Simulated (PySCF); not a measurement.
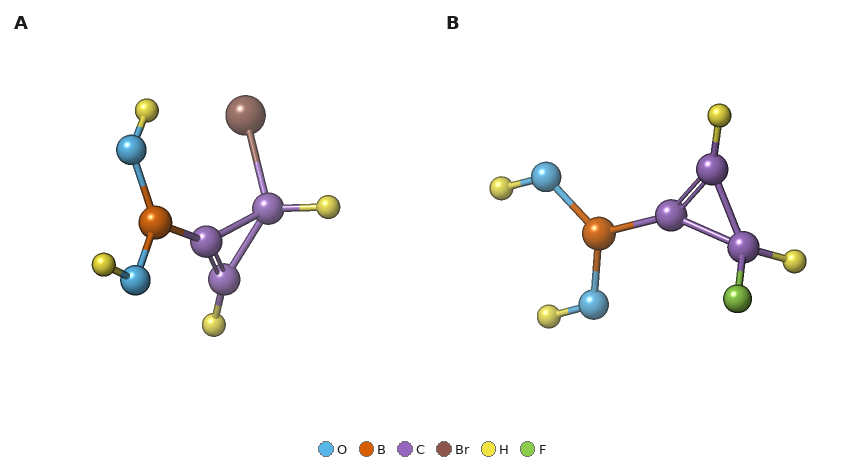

Two related species, optimised with GFN2-xTB; properties computed with PySCF 2.14.0. Both: charge 0, singlet.

Question. What are A and B?

Answer. A is C3H4BBrO2 (OB(O)C1=C[C@H]1Br), B is C3H4BFO2 (OB(O)C1=C[C@H]1F).

Compare them. With CAM-B3LYP/def2-SVPD: dipole moment (D), HOMO–LUMO gap (eV), HOMO energy (Kohn–Sham orbital) (eV), lowest vertical singlet excitation (eV), mean static polarisability (bohr³). With GFN2-xTB: mean B–C length (Å), mean B–O length (Å).

```
                               quantity      A      B
                      dipole moment (D)   1.58   4.10
                     HOMO–LUMO gap (eV)   8.81   9.35
   HOMO energy (Kohn–Sham orbital) (eV)  −8.96  −9.38
lowest vertical singlet excitation (eV)   5.38   5.21
     mean static polarisability (bohr³)   76.8   54.9
                    mean B–C length (Å)  1.555  1.549
                    mean B–O length (Å)  1.349  1.352
```

Each is one conformer, and no frequency run is at hand to confirm it as a minimum.

The geometry is semi-empirical. Around B, Br such bond lengths and angles can be off by a tenth of an ångström or more and by several degrees, and values that hang on the shape move with them.

Timing: of two timed runs behind this (TDDFT CAM-B3LYP/def2-SVPD; inputs of 11 atoms), the shorter took 57 s of wall time and the longer 75 s, on one thread of Arm Neoverse N1. The hosts were shared with other jobs, which can slow a run.
